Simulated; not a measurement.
# BaS (001) on HfC(001): work function and capacitance, part 2 of 5

How does BaS (001) on HfC(001) act as a gate dielectric or work-function layer?

Plane-wave DFT, PBE-D3(BJ), built-in PAW.

So far, work function, upper face (eV): step 2 (the bare metal) 3.85.

## (3) Film on the metal, relaxed, 18 atoms, units 1

System of this step: 1 unit of BaS (001) on HfC(001). The cell holds 18 atoms: 8 Hf, 8 C, 1 Ba and 1 S. Its edges and angles: a = 4.518 Å, b = 4.518 Å, c = 28.049 Å, α = 90.0°, β = 90.0°, γ = 90.0°. Regions: metal, 16 atoms (8 Hf and 8 C); film, 2 atoms (1 Ba and 1 S). Vacuum lies along c.

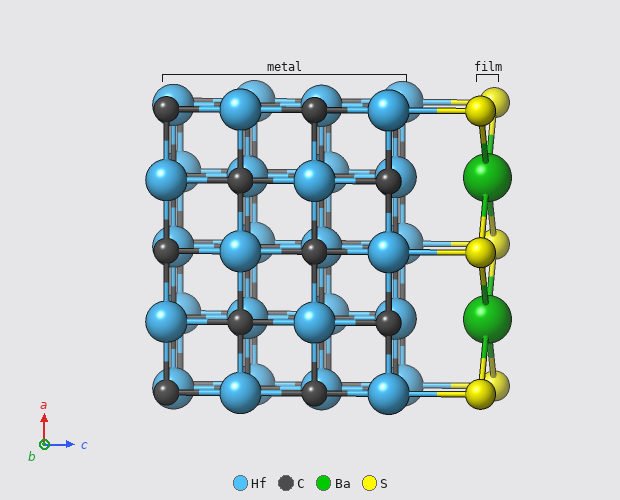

The cell of this step (hafnium blue, carbon dark grey, barium green, sulfur yellow). 2×1×1 cells are drawn. Some periodic images of atoms are drawn too.

The structure is relaxed first, because levels and dipoles at a surface follow the positions of the outer atoms.

Input file input.yaml:

```yaml
crystal:
  lattice:
    - [4.51841233, 0.0, 0.0]
    - [0.0, 4.51841233, 0.0]
    - [0.0, 0.0, 28.0494325039]
  atoms:
    - { symbol: Hf, position: [0.0, 0.5, 0.3208621065] }
    - { symbol: Hf, position: [0.5, 0.0, 0.3208621065] }
    - { symbol: C, position: [0.0, 0.0, 0.3208621065] }
    - { symbol: C, position: [0.5, 0.5, 0.3208621065] }
    - { symbol: Hf, position: [0.0, 0.0, 0.4053490506] }
    - { symbol: Hf, position: [0.5, 0.5, 0.4053490506] }
    - { symbol: C, position: [0.0, 0.5, 0.4053490506] }
    - { symbol: C, position: [0.5, 0.0, 0.4053490506] }
    - { symbol: Hf, position: [0.0, 0.5, 0.4898359946] }
    - { symbol: Hf, position: [0.5, 0.0, 0.4898359946] }
    - { symbol: C, position: [0.0, 0.0, 0.4898359946] }
    - { symbol: C, position: [0.5, 0.5, 0.4898359946] }
    - { symbol: Hf, position: [0.0, 0.0, 0.5743229387] }
    - { symbol: Hf, position: [0.5, 0.5, 0.5743229387] }
    - { symbol: C, position: [0.0, 0.5, 0.5743229387] }
    - { symbol: C, position: [0.5, 0.0, 0.5743229387] }
    - { symbol: Ba, position: [0.5, 0.5, 0.6791378935] }
    - { symbol: S, position: [0.0, 0.0, 0.6791378935] }
kpoints:
  mp_grid: { grid: [8, 8, 1] }
hamiltonian:
  xc: pbe
  dispersion: d3bj
scf:
  occupations: { method: fermi_dirac, width: 0.1 }
  convergence: { dr2_threshold: 1.0e-09 }
efield:
  axis: 3
  dipole_correction: true
  ramp_position: 0.97
  ramp_width: 0.06
relax:
  f_tol: 0.01
  max_steps: 90
  constraints: [{ sites: [0, 1, 2, 3, 4, 5, 6, 7] }]
output:
  write_potential: true
  write_density: true
  volumetric_format: npy
```

Started as:

```console
dft run input.yaml --threads 4 --pin off --max-ram 8192MiB --backend cpu --events-out ev --progress --plain --runs-dir out
```

Numbers of over 12 decimals in the logs are rounded to 6 here.

The log of the run:

```text
[...]
Crystal: 18 atoms, lattice volume = 572.659 Å³
Basis set: ecut = 420 eV, 11221 PW (Γ), exchange–correlation on 64×64×384 points (8 copies of the dense FFT grid, shifted against one another)
Bands: 154, of which v1, the nominal top of the filled ones, is band 128 counted from 1 (127 counted from 0)
Symmetry: 8 space group operations
[...]
k-points: 15 of 64
[...]
SCF iter   1: F=—  HF=-134648.153916 eV  |F-HF|=—  |Δ(HF+E_count)|=         —  Δρ=2.49e-3  dr2=2.86e-1  ethr=1.77e-3  p=0.100 e·Å  D=3.15e-2 V/Å  ΔV_dip=-0.88 eV  dr2_dipole=8.82e-2  V_vac-E_F(+/−)=2.84/3.73 eV  ⟨swp⟩=9.0  Hψ=10551  notcnv=0  defer=31
[...]
SCF iter  10: F=-134648.155320 eV  HF=-134648.155320 eV  |F-HF|=1.22e-9  |Δ(HF+E_count)|=   7.25e-9  Δρ=2.04e-7  dr2=1.63e-10  ethr=1.00e-12  p=0.068 e·Å  D=2.14e-2 V/Å  ΔV_dip=-0.60 eV  dr2_dipole=9.67e-12  V_vac-E_F(+/−)=2.86/3.46 eV  ⟨swp⟩=10.4  Hψ=17878  notcnv=0
SCF 1 converged in 10 iterations: F = -134648.155320 eV  dr2 = 1.63e-10
[...]
relax step   1: F+E_penalty+E_count = -134648.15531970 eV  Δ(F+E_penalty+E_count) = +0.000e0 eV  max|allowed force component| = 4.246e0 eV/Å  Δτ_max = 0.0000 Å  (10 SCF iters, accepted)
[...]
SCF iter  10: F=-134648.699942 eV  HF=-134648.699942 eV  |F-HF|=8.44e-10  |Δ(HF+E_count)|=   1.82e-8  Δρ=2.59e-7  dr2=3.39e-10  ethr=1.00e-12  p=0.078 e·Å  D=2.45e-2 V/Å  ΔV_dip=-0.69 eV  dr2_dipole=7.11e-11  V_vac-E_F(+/−)=2.78/3.47 eV  ⟨swp⟩=10.0  Hψ=17880  notcnv=0
SCF 2 converged in 10 iterations: F = -134648.699942 eV  dr2 = 3.39e-10
[...]
relax step   2: F+E_penalty+E_count = -134648.69994186 eV  Δ(F+E_penalty+E_count) = -5.446e-1 eV  max|allowed force component| = 7.372e-1 eV/Å  Δτ_max = 0.1949 Å  (10 SCF iters, accepted)
SCF iter   1: F=—  HF=-134648.820813 eV  |F-HF|=—  |Δ(HF+E_count)|=         —  Δρ=4.63e-3  dr2=3.29e-1  ethr=5.78e-4  p=0.078 e·Å  D=2.45e-2 V/Å  ΔV_dip=-0.69 eV  dr2_dipole=3.24e-2  V_vac-E_F(+/−)=2.79/3.48 eV  ⟨swp⟩=4.6  Hψ=5268  notcnv=0  defer=174
[...]
SCF iter  10: F=-134648.773603 eV  HF=-134648.773603 eV  |F-HF|=6.11e-10  |Δ(HF+E_count)|=   8.24e-9  Δρ=2.48e-7  dr2=3.49e-10  ethr=1.00e-12  p=0.080 e·Å  D=2.54e-2 V/Å  ΔV_dip=-0.71 eV  dr2_dipole=3.60e-11  V_vac-E_F(+/−)=2.77/3.48 eV  ⟨swp⟩=9.4  Hψ=17555  notcnv=0
SCF 3 converged in 10 iterations: F = -134648.773603 eV  dr2 = 3.49e-10
relax step   3: F+E_penalty+E_count = -134648.77360252 eV  Δ(F+E_penalty+E_count) = -7.366e-2 eV  max|allowed force component| = 1.913e-1 eV/Å  Δτ_max = 0.0934 Å  (10 SCF iters, accepted)
[...]
relax step   4: F+E_penalty+E_count = -134648.77987046 eV  Δ(F+E_penalty+E_count) = -6.268e-3 eV  max|allowed force component| = 1.329e-1 eV/Å  Δτ_max = 0.0628 Å  (9 SCF iters, accepted)
[...]
relax step   5: F+E_penalty+E_count = -134648.78399960 eV  Δ(F+E_penalty+E_count) = -4.129e-3 eV  max|allowed force component| = 5.927e-2 eV/Å  Δτ_max = 0.0291 Å  (8 SCF iters, accepted)
[...]
relax step   6: F+E_penalty+E_count = -134648.78428985 eV  Δ(F+E_penalty+E_count) = -2.902e-4 eV  max|allowed force component| = 1.782e-2 eV/Å  Δτ_max = 0.0079 Å  (8 SCF iters, accepted)
SCF iter   1: F=—  HF=-134648.783509 eV  |F-HF|=—  |Δ(HF+E_count)|=         —  Δρ=6.68e-5  dr2=9.33e-5  ethr=1.78e-7  p=0.098 e·Å  D=3.11e-2 V/Å  ΔV_dip=-0.87 eV  dr2_dipole=2.41e-5  V_vac-E_F(+/−)=2.61/3.48 eV  ⟨swp⟩=2.1  Hψ=3270  notcnv=0  defer=173
[...]
SCF iter   6: F=-134648.784313 eV  HF=-134648.784313 eV  |F-HF|=1.02e-9  |Δ(HF+E_count)|=   4.86e-9  Δρ=3.13e-7  dr2=7.56e-10  ethr=1.00e-12  p=0.098 e·Å  D=3.09e-2 V/Å  ΔV_dip=-0.87 eV  dr2_dipole=1.65e-12  V_vac-E_F(+/−)=2.62/3.48 eV  ⟨swp⟩=8.4  Hψ=19239  notcnv=0
SCF 7 converged in 6 iterations: F = -134648.784313 eV  dr2 = 7.56e-10
relax step   7: F+E_penalty+E_count = -134648.78431302 eV  Δ(F+E_penalty+E_count) = -2.318e-5 eV  max|allowed force component| = 1.338e-3 eV/Å  Δτ_max = 0.0018 Å  (6 SCF iters, accepted)
NSCF: frozen V_eff on 15 k-points
[...]
SCF converged after 6 iterations
Free energy (F): -134648.784313 eV
[...]
Internal energy: -134648.682362 eV  (E = F + TS)
E sigma→0 (E₀):  -134648.733338 eV
Entropy (-TS):   -0.101951 eV (-5.664 meV/atom)
Fermi energy:    6.286083 eV
Dipole field:    D = 0.030866 V/Å  (p = 0.097683 e·Å, saw-weighted, corrected)
Work function:   Φ+ = 2.6173 eV   Φ− = 3.4831 eV
[...]
--- Forces (eV/Å), atoms counted from 1 ---
  atom   1  Hf     0.00000000     0.00000000     1.45315515
  atom   2  Hf     0.00000000     0.00000000     1.45315515
  atom   3  C      0.00000000     0.00000000    -0.70091478
  atom   4  C      0.00000000     0.00000000    -0.49910581
  atom   5  Hf    -0.00000000     0.00000000     0.18663588
  atom   6  Hf     0.00000000     0.00000000    -0.53901359
  atom   7  C      0.00000000     0.00000000    -0.67721716
  atom   8  C      0.00000000     0.00000000    -0.67721716
  atom   9  Hf     0.00000000     0.00000000     0.00031213
  atom  10  Hf     0.00000000     0.00000000     0.00031213
  atom  11  C      0.00000000     0.00000000    -0.00028887
  atom  12  C     -0.00000000     0.00000000    -0.00092724
  atom  13  Hf    -0.00000000     0.00000000     0.00115073
  atom  14  Hf     0.00000000     0.00000000     0.00024744
  atom  15  C      0.00000000     0.00000000    -0.00067908
  atom  16  C      0.00000000     0.00000000    -0.00067908
  atom  17  Ba    -0.00000000     0.00000000     0.00133822
  atom  18  S      0.00000000     0.00000000    -0.00025892
  max |Σ_I F_I| component: 5.13e-6 eV/Å
--- Band table (eV; the first three rows and the last of 15) ---
  k-point 0: bands = [... 124 lower, 6.2026, 6.2026, 6.2123, 6.3025, 6.3025, 6.7865, 6.7865, 7.0117, ... 22 higher]
  k-point 1: bands = [... 124 lower, 5.8687, 5.9318, 6.2707, 6.4048, 6.4952, 6.5774, 6.7286, 7.0218, ... 22 higher]
  k-point 2: bands = [... 124 lower, 5.2516, 5.3869, 5.6074, 5.8107, 6.1786, 7.4030, 7.6706, 7.7082, ... 22 higher]
  k-point 14: bands = [... 124 lower, 3.7712, 4.0568, 4.7438, 4.7438, 7.7202, 8.7462, 8.7462, 8.8538, ... 22 higher]
--- Relaxed structure (7 steps of the walk, 7 accepted, 0 SCFs on fresh bases) ---
  F+E_penalty+E_count = -134648.78431302 eV   max|allowed force component| = 1.338e-3 eV/Å
  atoms:
    - { symbol: Hf, position: [0.0, 0.500000, 0.320862] }
    - { symbol: Hf, position: [0.500000, 0.0, 0.320862] }
    - { symbol: C, position: [0.0, 0.0, 0.320862] }
    - { symbol: C, position: [0.500000, 0.500000, 0.320862] }
    - { symbol: Hf, position: [0.0, 0.0, 0.405349] }
    - { symbol: Hf, position: [0.500000, 0.500000, 0.405349] }
    - { symbol: C, position: [0.0, 0.500000, 0.405349] }
    - { symbol: C, position: [0.500000, 0.0, 0.405349] }
    - { symbol: Hf, position: [0, 0.500000, 0.487602] }
    - { symbol: Hf, position: [0.500000, 0.0, 0.487602] }
    - { symbol: C, position: [0, 0.0, 0.487889] }
    - { symbol: C, position: [0.500000, 0.500000, 0.488091] }
    - { symbol: Hf, position: [0, 0.0, 0.577853] }
    - { symbol: Hf, position: [0.500000, 0.500000, 0.564601] }
    - { symbol: C, position: [0, 0.500000, 0.573464] }
    - { symbol: C, position: [0.500000, 0.0, 0.573464] }
    - { symbol: Ba, position: [0.500000, 0.500000, 0.676544] }
    - { symbol: S, position: [0, 0.0, 0.677152] }
```

Elapsed: 9.2 min, on 4 threads of Arm Neoverse N1, shared host; peak memory 2.4 GiB; 37 min of CPU time.

Step by step:

| step | energy less that of the first step (eV) | largest force component (eV/Å) |
| --- | --- | --- |
| 1 | 0.0000 | 4.2463 |
| 2 | -0.5446 | 0.7372 |
| 3 | -0.6183 | 0.1913 |
| 4 | -0.6246 | 0.1329 |
| 5 | -0.6287 | 0.0593 |
| 6 | -0.6290 | 0.0178 |
| 7 | -0.6290 | 0.0013 |

The run keeps the 8 symmetry operations that it works with, so distortions that break them were not tested.

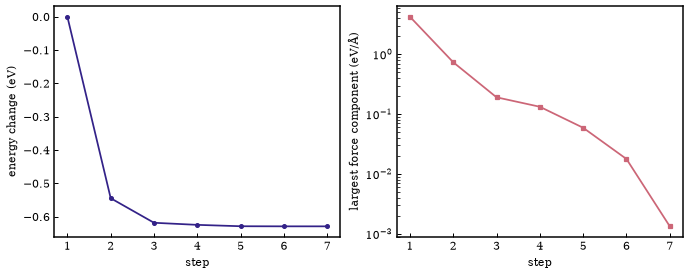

Energy and largest force along the relaxation.

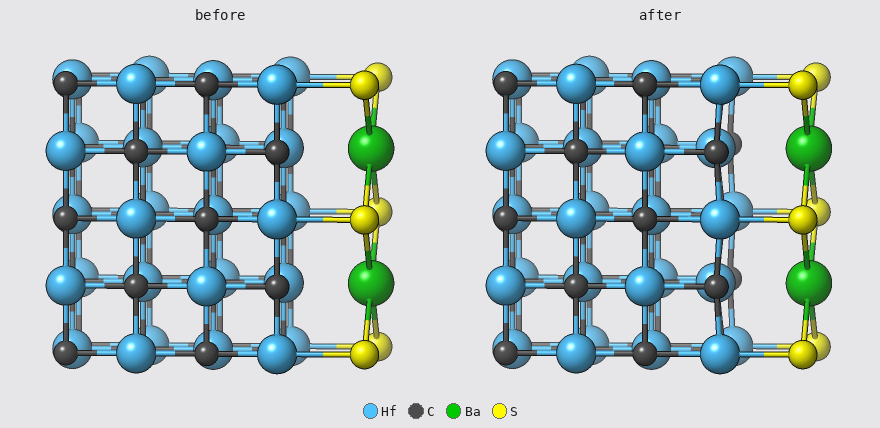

The structure before and after the relaxation, drawn at the same scale.

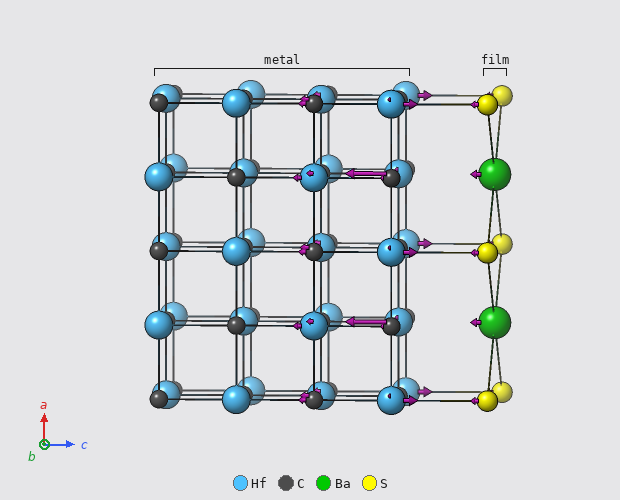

Displacements in the relaxation, exaggerated; the longest in the cell stands for 0.27 Å. 2×1×1 cells are drawn. Some periodic images of atoms are drawn too.

The atoms that moved most (Å):

| atom | dx | dy | dz | length |
| --- | --- | --- | --- | --- |
| Hf14 | 0.000 | 0.000 | -0.273 | 0.273 |
| Hf13 | 0.000 | 0.000 | 0.099 | 0.099 |
| Ba17 | 0.000 | 0.000 | -0.073 | 0.073 |
| Hf10 | 0.000 | 0.000 | -0.063 | 0.063 |
| Hf9 | 0.000 | 0.000 | -0.063 | 0.063 |
| S18 | 0.000 | 0.000 | -0.056 | 0.056 |
| C11 | 0.000 | 0.000 | -0.055 | 0.055 |
| C12 | 0.000 | 0.000 | -0.049 | 0.049 |

The relaxed structure:

```cif
data_structure
_symmetry_space_group_name_H-M 'P 1'
_symmetry_Int_Tables_number 1
_cell_length_a 4.5184
_cell_length_b 4.5184
_cell_length_c 28.0494
_cell_angle_alpha 90.000
_cell_angle_beta 90.000
_cell_angle_gamma 90.000
_cell_volume 572.66
loop_
_atom_site_label
_atom_site_type_symbol
_atom_site_fract_x
_atom_site_fract_y
_atom_site_fract_z
_atom_site_occupancy
Hf1 Hf 0.00000 0.50000 0.32086 1
Hf2 Hf 0.50000 0.00000 0.32086 1
C3 C 0.00000 0.00000 0.32086 1
C4 C 0.50000 0.50000 0.32086 1
Hf5 Hf 0.00000 0.00000 0.40535 1
Hf6 Hf 0.50000 0.50000 0.40535 1
C7 C 0.00000 0.50000 0.40535 1
C8 C 0.50000 0.00000 0.40535 1
Hf9 Hf 0.00000 0.50000 0.48760 1
Hf10 Hf 0.50000 0.00000 0.48760 1
C11 C 0.00000 0.00000 0.48789 1
C12 C 0.50000 0.50000 0.48809 1
Hf13 Hf 0.00000 0.00000 0.57785 1
Hf14 Hf 0.50000 0.50000 0.56460 1
C15 C 0.00000 0.50000 0.57346 1
C16 C 0.50000 0.00000 0.57346 1
Ba17 Ba 0.50000 0.50000 0.67654 1
S18 S 0.00000 0.00000 0.67715 1
```

This step gave:

```
energy at zero smearing        : -134648.7333 eV
work function, upper face      : 2.617 eV
work function, lower face      : 3.483 eV
dipole along the normal        : 0.09768 e·Å
step between the vacuum levels : -0.8658 eV
```

Running mean over 2.37 and then 3.195 Å of the planar mean; the ramp of the sawtooth is left out. The electron's electrostatic potential energy less the Fermi level by z:

| z (Å) | electron's electrostatic potential energy less the Fermi level (eV) |
| --- | --- |
| 4 | 3.48 |
| 6 | 2.85 |
| 8 | -3.62 |
| 10 | -8.82 |
| 12 | -9.23 |
| 14 | -9.17 |
| 16 | -7.63 |
| 18 | -4.90 |
| 20 | -1.93 |
| 22 | 2.20 |
| 24 | 2.61 |

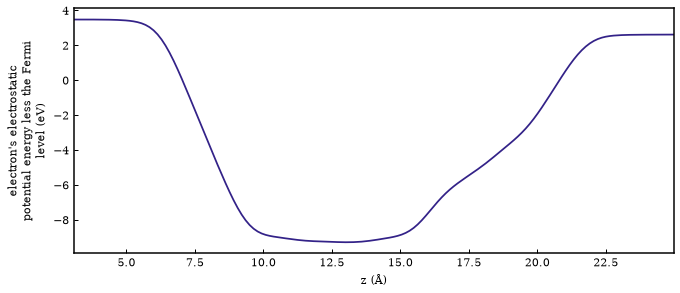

Electron's electrostatic potential energy less the Fermi level, plotted against z.

The relaxation took 7 steps and lowered the energy by 0.63 eV; the largest force on the free atoms ends at 0.0013 eV/Å.

The work function is now 2.62 eV, -1.23 eV from the bare metal.

## (4) Single point, 18 atoms, units 1, field 0.1 V/Å

A sawtooth potential applies the field, turning back in the middle of the vacuum. With the dipole correction the typed value is the field outside the slab. The induced dipole is small, so the SCF threshold is tight.

Input file input.yaml:

```yaml
crystal:
  lattice:
    - [4.51841233, 0.0, 0.0]
    - [0.0, 4.51841233, 0.0]
    - [0.0, 0.0, 28.0494325039]
  atoms:
    - { symbol: Hf, position: [0.0, 0.5, 0.3208621065] }
    - { symbol: Hf, position: [0.5, 0.0, 0.3208621065] }
    - { symbol: C, position: [0.0, 0.0, 0.3208621065] }
    - { symbol: C, position: [0.5, 0.5, 0.3208621065] }
    - { symbol: Hf, position: [0.0, 0.0, 0.4053490506] }
    - { symbol: Hf, position: [0.5, 0.5, 0.4053490506] }
    - { symbol: C, position: [0.0, 0.5, 0.4053490506] }
    - { symbol: C, position: [0.5, 0.0, 0.4053490506] }
    - { symbol: Hf, position: [0.0, 0.5, 0.4876016288] }
    - { symbol: Hf, position: [0.5, 0.0, 0.4876016288] }
    - { symbol: C, position: [0.0, 0.0, 0.4878892688] }
    - { symbol: C, position: [0.5, 0.5, 0.488091252] }
    - { symbol: Hf, position: [0.0, 0.0, 0.5778530852] }
    - { symbol: Hf, position: [0.5, 0.5, 0.5646008593] }
    - { symbol: C, position: [0.0, 0.5, 0.573463614] }
    - { symbol: C, position: [0.5, 0.0, 0.573463614] }
    - { symbol: Ba, position: [0.5, 0.5, 0.6765443526] }
    - { symbol: S, position: [0.0, 0.0, 0.6771522747] }
kpoints:
  mp_grid: { grid: [8, 8, 1] }
hamiltonian:
  xc: pbe
  dispersion: d3bj
scf:
  occupations: { method: fermi_dirac, width: 0.1 }
  convergence: { dr2_threshold: 1.0e-10 }
efield:
  axis: 3
  dipole_correction: true
  ramp_position: 0.97
  ramp_width: 0.06
  amplitude: 0.1
output:
  write_potential: true
  write_density: true
  volumetric_format: npy
```

The log of the run:

```text
[...]
Crystal: 18 atoms, lattice volume = 572.659 Å³
Basis set: ecut = 420 eV, 11221 PW (Γ)
Bands: 154, of which v1, the nominal top of the filled ones, is band 128 counted from 1 (127 counted from 0)
Symmetry: 8 space group operations
[...]
k-points: 15 of 64
[...]
SCF iter   1: F=—  HF=-134669.505068 eV  |F-HF|=—  |Δ(HF+E_count)|=         —  Δρ=9.22e-2  dr2=9.19e1  ethr=3.10e-3  p=0.153 e·Å  D=4.84e-2 V/Å  ΔV_dip=-1.36 eV  dr2_dipole=1.26e0  V_vac-E_F(+/−)=9.78/8.56 eV  ⟨swp⟩=8.2  Hψ=10317  notcnv=0  defer=59
[...]
SCF iter  17: F=-134648.801352 eV  HF=-134648.801352 eV  |F-HF|=2.04e-10  |Δ(HF+E_count)|=   2.01e-9  Δρ=1.11e-7  dr2=6.76e-11  ethr=1.00e-12  p=0.242 e·Å  D=7.64e-2 V/Å  ΔV_dip=-2.14 eV  dr2_dipole=3.97e-12  V_vac-E_F(+/−)=3.27/2.84 eV  ⟨swp⟩=19.9  Hψ=15812  notcnv=0
SCF 1 converged in 17 iterations: F = -134648.801352 eV  dr2 = 6.76e-11
[...]
SCF converged after 17 iterations
Free energy (F): -134648.801352 eV
[...]
Internal energy: -134648.699829 eV  (E = F + TS)
E sigma→0 (E₀):  -134648.750591 eV
Entropy (-TS):   -0.101523 eV (-5.640 meV/atom)
Fermi energy:    6.264242 eV
Dipole field:    D = 0.076418 V/Å  (p = 0.241842 e·Å, saw-weighted, corrected)
Work function:   not extracted (applied field tilts the vacuum); planar V_es + V_field profile in the machine report
[...]
--- Band table (eV; the first three rows and the last of 15) ---
  k-point 0: bands = [... 124 lower, 6.1805, 6.1805, 6.1915, 6.2826, 6.2826, 6.7651, 6.7651, 6.9910, ... 22 higher]
  k-point 1: bands = [... 124 lower, 5.8494, 5.9044, 6.2463, 6.3846, 6.4775, 6.5549, 6.7076, 7.0001, ... 22 higher]
  k-point 2: bands = [... 124 lower, 5.2299, 5.3726, 5.5907, 5.7854, 6.1570, 7.3889, 7.6478, 7.6871, ... 22 higher]
  k-point 14: bands = [... 124 lower, 3.7545, 4.0779, 4.7611, 4.7611, 7.7269, 8.7709, 8.7709, 8.8045, ... 22 higher]
```

It took 3.4 min on 4 threads; peak memory 2.8 GiB; 14 min of CPU time.

In the SCF lines HF is the Harris–Foulkes energy and dr2 the Hartree energy of the density residual, in eV; the loop may stop once dr2 is under the threshold and the program's other checks hold. Hψ counts applications of the Hamiltonian.

Numbers from this step:

| Quantity | Value |
| --- | --- |
| energy at zero smearing | -134648.7506 eV |
| dipole along the normal | 0.2418 e·Å |

The dipole is 0.242 e·Å.

## (5) Single point, 18 atoms, units 1, field -0.1 V/Å

input.yaml: that of step 4 with these lines changed.

```diff
@@ -37,3 +37,3 @@
   ramp_width: 0.06
-  amplitude: 0.1
+  amplitude: -0.1
 output:
```

The log of the run:

```text
[...]
Crystal: 18 atoms, lattice volume = 572.659 Å³
Basis set: ecut = 420 eV, 11221 PW (Γ)
Bands: 154, of which v1, the nominal top of the filled ones, is band 128 counted from 1 (127 counted from 0)
Symmetry: 8 space group operations
[...]
k-points: 15 of 64
[...]
SCF iter   1: F=—  HF=-134669.517098 eV  |F-HF|=—  |Δ(HF+E_count)|=         —  Δρ=9.22e-2  dr2=9.20e1  ethr=3.10e-3  p=-0.153 e·Å  D=-4.84e-2 V/Å  ΔV_dip=1.36 eV  dr2_dipole=1.45e0  V_vac-E_F(+/−)=8.57/9.80 eV  ⟨swp⟩=8.1  Hψ=10209  notcnv=0  defer=64
[...]
SCF iter  17: F=-134648.781824 eV  HF=-134648.781824 eV  |F-HF|=2.04e-10  |Δ(HF+E_count)|=   1.51e-9  Δρ=6.69e-8  dr2=4.75e-11  ethr=1.00e-12  p=-0.047 e·Å  D=-1.48e-2 V/Å  ΔV_dip=0.41 eV  dr2_dipole=1.17e-12  V_vac-E_F(+/−)=1.91/4.09 eV  ⟨swp⟩=21.3  Hψ=15626  notcnv=0
SCF 1 converged in 17 iterations: F = -134648.781824 eV  dr2 = 4.75e-11
[...]
SCF converged after 17 iterations
Free energy (F): -134648.781824 eV
[...]
Internal energy: -134648.679438 eV  (E = F + TS)
E sigma→0 (E₀):  -134648.730631 eV
Entropy (-TS):   -0.102386 eV (-5.688 meV/atom)
Fermi energy:    6.305704 eV
Dipole field:    D = -0.014770 V/Å  (p = -0.046743 e·Å, saw-weighted, corrected)
Work function:   not extracted (applied field tilts the vacuum); planar V_es + V_field profile in the machine report
[...]
--- Band table (eV; the first three rows and the last of 15) ---
  k-point 0: bands = [... 124 lower, 6.2223, 6.2223, 6.2310, 6.3203, 6.3203, 6.8057, 6.8057, 7.0301, ... 22 higher]
  k-point 1: bands = [... 124 lower, 5.8858, 5.9570, 6.2926, 6.4228, 6.5108, 6.5976, 6.7474, 7.0412, ... 22 higher]
  k-point 2: bands = [... 124 lower, 5.2711, 5.3995, 5.6220, 5.8337, 6.1981, 7.4117, 7.6912, 7.7269, ... 22 higher]
  k-point 14: bands = [... 124 lower, 3.7858, 4.0342, 4.7249, 4.7249, 7.7113, 8.7107, 8.7107, 8.9093, ... 22 higher]
```

Wall time 3.5 min (4 threads); peak memory 2.7 GiB; 14 min of CPU time.

This step gave:

```
energy at zero smearing : -134648.7306 eV
dipole along the normal : -0.04674 e·Å
```

The dipole is -0.0467 e·Å.

(Part 2 of 5 ends here.)

[Logs are printed without paths, hosts, clocks, repeated set-up lines and the standing remarks that a program may print on its own settings, such as how far it seeks lower states.]

[Hosts, paths, dates, database ids (printed as entryN), source tags and the programs' standing remarks are cut or masked in the printed files.]

[Maps of the electrostatic potential energy from the program leave out the sawtooth potential of an applied field or a dipole correction, so their vacuum need not be flat; planar profiles and work functions include it.]
